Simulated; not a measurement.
# Ti2W3N5: properties of a relaxed candidate

This session takes a relaxed cell of Ti2W3N5 and sets out to compute bands, density of states and charges and repeat the electronic structure at other levels of theory.

Method: DFT PBE, scalar-relativistic, plane waves, PAW, unless a step names another level.

## Step 1: The structure to begin with

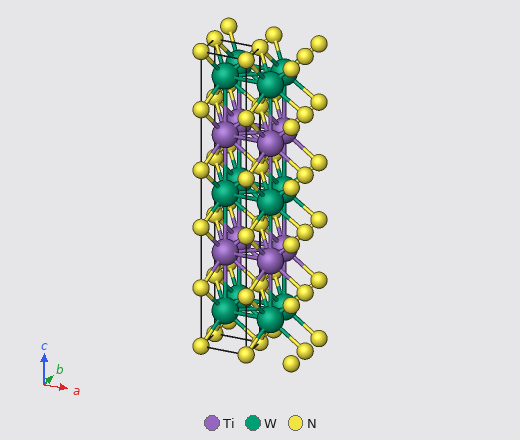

The starting structure, seen slightly off an axis (titanium purple, tungsten teal, nitrogen yellow). 2×2×1 cells are drawn. Atoms on the faces are drawn again on the opposite ones.

As a file:

```
Ti W N
1.0
     2.87749    0.00000    0.00000
    -1.43874    2.49198    0.00000
     0.00000    0.00000   14.06903
Ti W N
2 3 5
Direct
  0.33333 0.66667 0.30064
  0.33333 0.66667 0.69936
  0.33333 0.66667 0.10188
  0.33333 0.66667 0.50000
  0.33333 0.66667 0.89812
  0.00000 0.00000 0.00000
  0.00000 0.00000 0.19780
  0.00000 0.00000 0.40300
  0.00000 0.00000 0.59700
  0.00000 0.00000 0.80220
```

It is the end of an earlier relaxation with the same method, from a generated guess; it is a trial structure. At a tolerance of 0.05 Å it has space group P-6m2 (No. 187); it has 10.09 Å³/atom, an uncorrected energy of -0.80 eV/atom over the elements.

## Step 2: Static run: bands, density of states and charges

The input, input.yaml:

```yaml
crystal:
  lattice:
    - [2.8774896278, 0.0, 0.0]
    - [-1.4387448139, 2.4919791168, 0.0]
    - [0.0, 0.0, 14.0690283121]
  atoms:
    - { symbol: Ti, position: [0.3333333333, 0.6666666667, 0.3006364712] }
    - { symbol: Ti, position: [0.3333333333, 0.6666666667, 0.6993635288] }
    - { symbol: W, position: [0.3333333333, 0.6666666667, 0.1018838856] }
    - { symbol: W, position: [0.3333333333, 0.6666666667, 0.5] }
    - { symbol: W, position: [0.3333333333, 0.6666666667, 0.8981161144] }
    - { symbol: "N", position: [0.0, 0.0, 0.0] }
    - { symbol: "N", position: [0.0, 0.0, 0.1977953111] }
    - { symbol: "N", position: [0.0, 0.0, 0.4029967134] }
    - { symbol: "N", position: [0.0, 0.0, 0.5970032866] }
    - { symbol: "N", position: [0.0, 0.0, 0.8022046889] }
basis:
  ecutwfc: 420
kpoints:
  mp_grid: { grid: [18, 18, 4] }
  band_path:
    path:
      - [[0.0, 0.0, 0.0], [0.5, 0.0, 0.0], [0.33333333, 0.33333333, 0.0], [0.0, 0.0, 0.0], [0.0, 0.0, 0.5], [0.5, 0.0, 0.5], [0.33333333, 0.33333333, 0.5], [0.0, 0.0, 0.5]]
      - [[0.5, 0.0, 0.5], [0.5, 0.0, 0.0]]
      - [[0.33333333, 0.33333333, 0.5], [0.33333333, 0.33333333, 0.0]]
    npoints: 14
hamiltonian:
  xc: pbe
scf:
  occupations: { method: gaussian, width: 0.1 }
  n_extra_bands: 25
output:
  forces: true
  stress: true
  eigenvalues: true
  populations: true
  dos: { projected: true, de: 0.02, nscf_kmesh: { grid: [22, 22, 5] } }
  bader: true
  write_density: true
  write_potential: true
  elf: true
  volumetric_format: npy
```

The run is started by

```sh
dft run input.yaml --threads 1 --pin off --max-ram 2560MiB --backend cpu --events-out ev --progress --plain --runs-dir out
```

The log of the run:

```text
Warning: RAYON_NUM_THREADS=1 ignored (pool sized by the plan → 1); use --threads N
scf.n_extra_bands = 25 over 46 filled bands (N_el = 91.0): the run solves 71 bands
Engine: dft, x86_64-unknown-linux-gnu
Pseudopotentials: kind: paw
Pseudopotential: Ti, paw, valence charge 12, recommended cutoff 420 eV (normal), Ti.paw
Pseudopotential: W, paw, valence charge 14, recommended cutoff 420 eV (normal), W.paw
Pseudopotential: N, paw, valence charge 5, recommended cutoff 420 eV (normal), N.paw
Functional definition: PBE
  parameter kappa = 0.804
  parameter beta = 0.06672455060314922
  exchange = pbe_x(kappa = kappa, mu = beta*pi^2/3)
  correlation = pbe_c(beta = beta)
Crystal: 10 atoms, lattice volume = 100.884 Å³
Basis set: ecut = 420 eV, 1979 PW (Γ), exchange–correlation on 40×40×192 points (8 copies of the dense FFT grid, shifted against one another)
Bands: 71, of which v1, the nominal top of the filled ones, is band 46 counted from 1 (45 counted from 0)
Symmetry: 12 space group operations
Space group: P-6m2 (ITA 187), of the structure as read, at distance tolerance 4.7e-5 Å
k-points: 111 of 1296 (time reversal used)
Non-local potential: Ti, projectors of the file, l = 0: 3, l = 1: 2, l = 2: 3, l = 3: 1
Non-local potential: W, projectors of the file, l = 0: 3, l = 1: 2, l = 2: 2, l = 3: 1
Non-local potential: N, projectors of the file, l = 0: 2, l = 1: 2, l = 2: 1
PAW form: soft (Blöchl's): semilocal exchange-correlation on the pseudo side does not see the compensation charge
PAW one-centre angular grid: Ti, 590 points (default); XC on 64 Gauss nodes
PAW one-centre angular grid: W, 590 points (default); XC on 64 Gauss nodes
PAW one-centre angular grid: N, 110 points (default); XC on 64 Gauss nodes
Initial density: superposition of atomic densities (neutral atoms: chi_scale 0, normalization atom), corrected by the library's trained network
Initial wavefunctions: pseudopotential atomic-orbital guess
Functional: x = pbe(κ = 0.804, μ = 0.2195149727645171), c = pbe(β = 0.06672455060314922)
SCF iter   1: F=—  HF=-38082.038014 eV  |F-HF|=—  |Δ(HF+E_count)|=         —  Δρ=2.08e-2  dr2=1.75e0  ethr=1.77e-3  ⟨swp⟩=5.2  Hψ=31976  notcnv=0  defer=213
preconditioner: auto → Kerker (q_TF=auto, 2.682 Å⁻¹)  [metal: Δε(μ)=0.008 eV  Ē_g=11.442 eV  σ=0.100 eV  W_gap=0.04  n_scr=42 (ndim 8)  ℏωp=26.4 eV  f_vac=0.000  D(μ)=2.51/eV (n_scr^D=8)]
SCF iter   2: F=—  HF=-38081.962373 eV  |F-HF|=—  |Δ(HF+E_count)|=   7.56e-2  Δρ=1.21e-2  dr2=7.80e-1  ethr=1.77e-3  ⟨swp⟩=1.0  Hψ=9104  notcnv=0  defer=318
SCF iter   3: F=—  HF=-38081.906090 eV  |F-HF|=—  |Δ(HF+E_count)|=   5.63e-2  Δρ=1.76e-3  dr2=1.90e-2  ethr=8.57e-4  ⟨swp⟩=2.0  Hψ=6895  notcnv=0  defer=1257
SCF iter   4: F=—  HF=-38081.904019 eV  |F-HF|=—  |Δ(HF+E_count)|=   2.07e-3  Δρ=6.04e-4  dr2=1.46e-3  ethr=2.09e-5  ⟨swp⟩=1.1  Hψ=9057  notcnv=0  defer=1933
SCF iter   5: F=—  HF=-38081.903891 eV  |F-HF|=—  |Δ(HF+E_count)|=   1.27e-4  Δρ=2.02e-4  dr2=1.55e-4  ethr=1.61e-6  ⟨swp⟩=2.0  Hψ=7648  notcnv=0  defer=1933
SCF iter   6: F=—  HF=-38081.903874 eV  |F-HF|=—  |Δ(HF+E_count)|=   1.79e-5  Δρ=6.16e-5  dr2=2.33e-5  ethr=1.70e-7  ⟨swp⟩=2.0  Hψ=7528  notcnv=0  defer=1933
SCF iter   7: F=—  HF=-38081.903850 eV  |F-HF|=—  |Δ(HF+E_count)|=   2.38e-5  Δρ=1.61e-5  dr2=1.66e-6  ethr=2.56e-8  ⟨swp⟩=2.0  Hψ=7384  notcnv=0  defer=1949
SCF iter   8: F=—  HF=-38081.903850 eV  |F-HF|=—  |Δ(HF+E_count)|=   1.10e-7  Δρ=5.45e-6  dr2=2.03e-7  ethr=1.83e-9  ⟨swp⟩=2.4  Hψ=8615  notcnv=0  defer=1949
SCF iter   9: F=-38081.903850 eV  HF=-38081.903850 eV  |F-HF|=2.39e-8  |Δ(HF+E_count)|=   8.48e-9  Δρ=1.82e-6  dr2=2.52e-8  ethr=1.10e-10  ⟨swp⟩=14.4  Hψ=49713  notcnv=0
SCF 1 converged in 9 iterations: F = -38081.903850 eV  dr2 = 2.52e-8
NSCF: frozen V_eff on 129 k-points
NSCF: frozen V_eff on 156 k-points
SCF converged after 9 iterations
Free energy (F): -38081.903850 eV
Harris-Foulkes:  -38081.903850 eV  (|F-HF|=2.39e-8)
Internal energy: -38081.890146 eV  (E = F + TS)
E sigma→0 (E₀):  -38081.896998 eV
Entropy (-TS):   -0.013703 eV (-1.370 meV/atom)
Fermi energy:    20.242980 eV
--- Per-component energies (eV) ---
  E_band       = -352.603581
  E_kinetic    = 2562.593487
  E_local      = -3809.230309  (includes V_loc(G=0)·N_el)
  E_nonlocal   = 239.480971
  E_hartree    = 1408.198451
  E_xc         = -1302.574572
  E_vxc        = -1351.169314  (∫ρ·V_xc dr)
  E_paw        = -28417.609622  (= ΣΔE_a)
  E_vpaw       = -810.676793  (= ΣTr[D̂ρ^β])
  E_aug_tail   = 0.000597  (compensation charges beyond the density's cutoff)
  E_ewald      = -8762.749149
  E_smearing   = -0.013703  (= −TS)
  E_closure    = 0.000000  (closes the sum)
  Σ components = -38081.903850   (vs F -38081.903850, Δ=0.00e0)
--- Forces (eV/Å), atoms counted from 1 ---
  atom   1  Ti     0.00000000    -0.00000000     0.00090893
  atom   2  Ti     0.00000000    -0.00000000    -0.00090893
  atom   3  W      0.00000000    -0.00000000     0.00228555
  atom   4  W     -0.00000000    -0.00000000     0.00000000
  atom   5  W      0.00000000    -0.00000000    -0.00228555
  atom   6  N     -0.00000000    -0.00000000     0.00000000
  atom   7  N      0.00000000    -0.00000000    -0.00231548
  atom   8  N     -0.00000000    -0.00000000     0.00134364
  atom   9  N      0.00000000    -0.00000000    -0.00134364
  atom  10  N      0.00000000    -0.00000000     0.00231548
  max |Σ_I F_I| component: 4.81e-16 eV/Å
--- Stress (GPa, compression-positive) ---
        0.004745      -0.000000      -0.000000
       -0.000000       0.004745      -0.000000
       -0.000000      -0.000000       0.011271
  P = ⅓ Tr σ = 0.0069 GPa (0.069 kbar)
--- Band table (eV; the first three rows and the last of 111) ---
  k-point 0: bands = ["-55.6701", "-55.6514", "-55.4483", "-37.0355", "-37.0353", "-20.3948", "-20.0337", "-19.8986", "-19.4936", "-19.4936", "-19.4627", "-19.4627", "-19.2891", "-19.2891", "-13.5739", "-13.5547", "-12.9323", "-12.9323", "-12.9321", "-12.9321", "1.1021", "2.2734", "2.7737", "3.7336", "4.2238", "10.1300", "11.0967", "12.5749", "14.0858", "14.0858", "14.3769", "15.0349", "15.0349", "15.2078", "15.2078", "15.4597", "15.4597", "15.8470", "16.1151", "16.1151", "16.6142", "18.4639", "18.5744", "18.7706", "18.7706", "19.7650", "19.7650", "20.4966", "20.4966", "20.5324", "20.5324", "21.0187", "21.4232", "22.0058", "22.0058", "22.0843", "22.2315", "22.2315", "22.7894", "22.7894", "22.7919", "22.7919", "23.3935", "23.4754", "23.4754", "23.5182", "23.5182", "24.1780", "26.6859", "26.6934", "30.3775"]
  k-point 1: bands = ["-55.6701", "-55.6514", "-55.4483", "-37.0355", "-37.0353", "-20.3948", "-20.0336", "-19.8987", "-19.4936", "-19.4936", "-19.4627", "-19.4627", "-19.2891", "-19.2891", "-13.5734", "-13.5552", "-12.9323", "-12.9323", "-12.9321", "-12.9321", "1.1058", "2.2245", "2.8765", "3.6182", "4.2842", "10.0626", "11.2751", "12.3766", "14.0859", "14.0859", "14.5946", "15.0295", "15.0295", "15.2163", "15.2163", "15.4568", "15.4568", "15.5812", "16.1148", "16.1148", "16.8705", "17.9221", "18.7752", "18.7752", "19.1270", "19.8048", "19.8048", "20.1745", "20.1745", "20.7173", "20.9415", "20.9415", "21.5820", "21.8580", "21.8580", "22.0685", "22.0685", "22.0906", "22.8643", "22.8643", "22.9995", "22.9995", "23.3492", "23.4011", "23.4011", "23.4895", "23.4895", "24.2681", "26.1219", "27.4730", "29.4479"]
  k-point 2: bands = ["-55.6701", "-55.6514", "-55.4483", "-37.0355", "-37.0353", "-20.3948", "-20.0335", "-19.8987", "-19.4936", "-19.4936", "-19.4627", "-19.4627", "-19.2891", "-19.2891", "-13.5729", "-13.5556", "-12.9323", "-12.9323", "-12.9321", "-12.9321", "1.1095", "2.1847", "2.9925", "3.4935", "4.3315", "10.0063", "11.5056", "12.1278", "14.0860", "14.0860", "14.9470", "15.0245", "15.0245", "15.2124", "15.2246", "15.2246", "15.4535", "15.4535", "16.1143", "16.1143", "17.2423", "17.4781", "18.7800", "18.7800", "19.4918", "19.9048", "19.9048", "19.9703", "19.9703", "20.4121", "21.4020", "21.4020", "21.4300", "21.4300", "21.6791", "22.0134", "22.0134", "22.0919", "22.9528", "22.9528", "23.2066", "23.2066", "23.3029", "23.3029", "23.3119", "23.4146", "23.4146", "24.3587", "25.8940", "28.3629", "28.4631"]
  k-point 110: bands = ["-55.5950", "-55.5773", "-55.3735", "-36.9250", "-36.9248", "-20.1761", "-20.1624", "-20.1050", "-20.0857", "-20.0380", "-19.9469", "-19.8711", "-19.8628", "-19.7021", "-13.4121", "-13.4002", "-13.3940", "-13.3933", "-13.3390", "-13.3385", "2.9847", "4.2156", "4.2276", "4.3436", "4.5915", "10.6265", "11.5547", "11.8431", "12.0578", "12.3545", "12.8292", "13.1866", "13.4078", "13.6664", "13.6871", "14.0985", "14.3170", "14.5968", "14.8320", "15.5972", "17.5248", "18.0823", "18.2412", "19.9832", "20.1321", "20.2010", "20.8588", "21.2136", "21.2717", "21.4349", "21.5499", "22.1363", "22.4486", "22.8736", "23.0854", "23.1868", "23.1975", "23.7968", "24.3214", "24.5872", "24.6692", "24.9059", "25.4247", "25.5260", "26.1095", "28.7459", "29.2338", "30.1009", "30.1636", "30.2364", "31.5314"]
--- Löwdin populations: 10 sites ---
  site symbol       q [e]
     0     Ti     11.3178
     1     Ti     11.3178
     2      W     13.1554
     3      W     13.0806
     4      W     13.1554
     5      N      5.6880
     6      N      5.6915
     7      N      5.7119
     8      N      5.7119
     9      N      5.6915
  spilling = 0.005254 (of n_electrons = 91.000000)
--- Bader charges: 10 sites ---
  site symbol  charge [e]  shift [e]
     0     Ti      1.3383     0.0007
     1     Ti      1.3382     0.0007
     2      W      1.5496     0.0025
     3      W      1.6396     0.0024
     4      W      1.5496     0.0025
     5      N     -1.4600     0.0028
     6      N     -1.4798     0.0015
     7      N     -1.4978     0.0015
     8      N     -1.4978     0.0015
     9      N     -1.4798     0.0015
  estimated error of the sums over rays = 8.7e-4 e
```

It took 8 min on 1 thread of AMD EPYC (Zen 3), shared host; peak memory 1 GiB.

Per atom:

| atom | Löwdin electrons | Bader charge (e) | Bader volume (Å³) |
| --- | --- | --- | --- |
| Ti1 | 11.32 | +1.34 | 9.6 |
| Ti2 | 11.32 | +1.34 | 9.6 |
| W3 | 13.16 | +1.55 | 11.3 |
| W4 | 13.08 | +1.64 | 11.2 |
| W5 | 13.16 | +1.55 | 11.3 |
| N6 | 5.69 | -1.46 | 9.0 |
| N7 | 5.69 | -1.48 | 9.7 |
| N8 | 5.71 | -1.50 | 9.8 |
| N9 | 5.71 | -1.50 | 9.8 |
| N10 | 5.69 | -1.48 | 9.7 |

The Löwdin counts miss 0.48 of the 91 electrons, which the atomic orbitals do not span, so they are no charges.

From bands.tsv, the levels nearest the Fermi level at the path's corners, in eV from the Fermi level:

| point | band 42 | band 43 | band 44 | band 45 | band 46 | band 47 | band 48 | band 49 |
| --- | --- | --- | --- | --- | --- | --- | --- | --- |
| Γ | -1.78 | -1.67 | -1.47 | -1.47 | -0.48 | -0.48 | 0.25 | 0.25 |
| M | -2.96 | -2.78 | -0.87 | -0.70 | 1.33 | 1.45 | 1.47 | 2.13 |
| K | -2.22 | -1.91 | -0.28 | -0.06 | 0.09 | 0.21 | 0.74 | 1.08 |
| Γ | -1.78 | -1.67 | -1.47 | -1.47 | -0.48 | -0.48 | 0.25 | 0.25 |
| A | -2.77 | -1.46 | -1.46 | -0.75 | -0.34 | -0.34 | -0.27 | -0.27 |
| L | -3.35 | -2.52 | -0.86 | -0.70 | 1.43 | 1.43 | 1.50 | 1.79 |
| H | -2.16 | -2.00 | -0.26 | -0.11 | -0.04 | 0.62 | 0.97 | 1.03 |
| A | -2.77 | -1.46 | -1.46 | -0.75 | -0.34 | -0.34 | -0.27 | -0.27 |
| L | -3.35 | -2.52 | -0.86 | -0.70 | 1.43 | 1.43 | 1.50 | 1.79 |
| M | -2.96 | -2.78 | -0.87 | -0.70 | 1.33 | 1.45 | 1.47 | 2.13 |
| H | -2.16 | -2.00 | -0.26 | -0.11 | -0.04 | 0.62 | 0.97 | 1.03 |
| K | -2.22 | -1.91 | -0.28 | -0.06 | 0.09 | 0.21 | 0.74 | 1.08 |

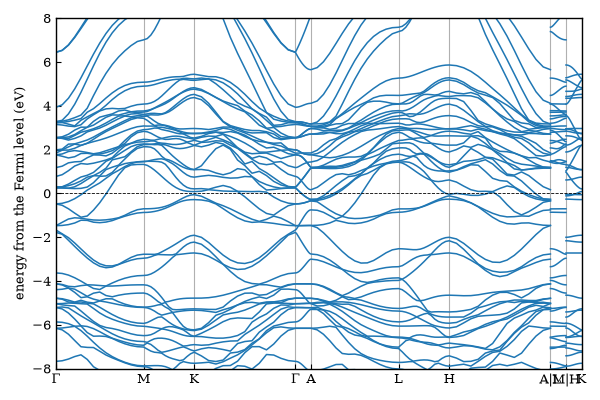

Bands along the path. Deeper bands lie below the window drawn.

States per cell in windows of 1 eV, from dos.tsv and pdos.tsv (zero at the Fermi level):

| from | to | total | Ti 3d | W 5d | N 2p |
| --- | --- | --- | --- | --- | --- |
| -8 | -7 | 5.11 | 0.35 | 1.27 | 2.97 |
| -7 | -6 | 6.37 | 0.35 | 1.62 | 3.97 |
| -6 | -5 | 7.33 | 0.57 | 1.60 | 4.82 |
| -5 | -4 | 5.34 | 0.56 | 1.16 | 3.45 |
| -4 | -3 | 3.58 | 0.33 | 2.15 | 0.92 |
| -3 | -2 | 2.09 | 0.16 | 1.40 | 0.42 |
| -2 | -1 | 1.99 | 1.11 | 0.55 | 0.15 |
| -1 | 0 | 3.04 | 1.76 | 0.80 | 0.23 |
| 0 | 1 | 4.84 | 1.46 | 2.45 | 0.69 |
| 1 | 2 | 8.57 | 2.93 | 3.87 | 1.14 |
| 2 | 3 | 11.42 | 4.79 | 4.06 | 1.43 |
| 3 | 4 | 8.44 | 3.22 | 2.79 | 1.77 |
| 4 | 5 | 5.23 | 1.17 | 1.85 | 1.72 |
| 5 | 6 | 1.89 | 0.29 | 0.46 | 0.66 |

Below -8 eV lie 56 or so more states.

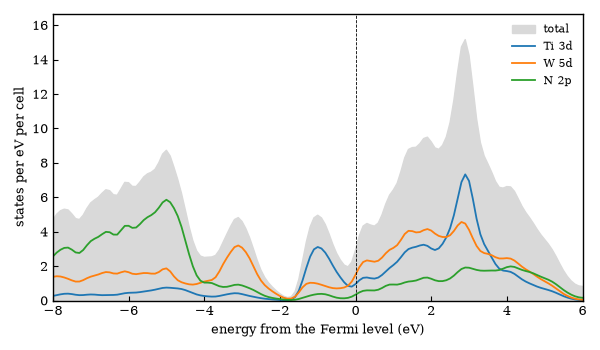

Total and projected density of states, smoothed over about 0.40 eV.

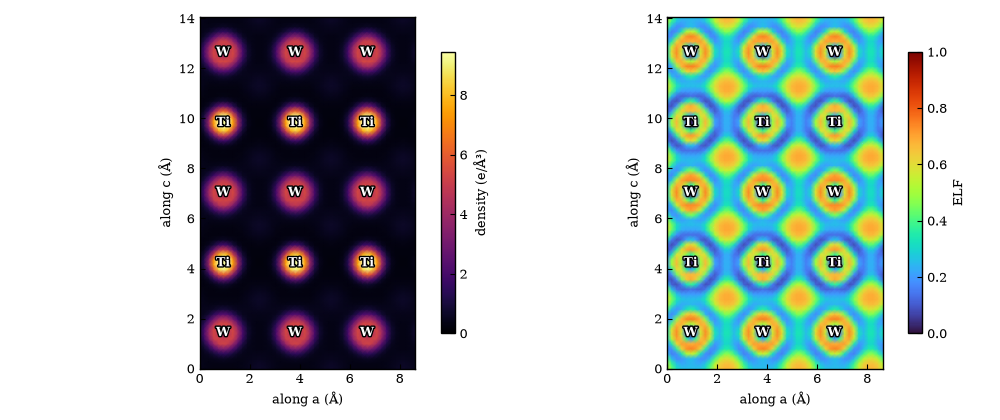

Density (left) and ELF (right) in a lattice plane of the grid's cell (edges 2.88 and 14.07 Å, at 0.667 of the third edge), which holds Ti and W. Only atoms in the plane are labelled. Both are smooth fields of the valence electrons: close to the nuclei they are not physical.

Outside the cores ELF peaks at 0.84 beside N, off the lines to its neighbours, 0.6 Å from N; 0.83 in the shell around N, 0.6 Å from N; 0.75 between the atoms, 1.7 Å from Ti.

(Part 1 of 3 ends here.)
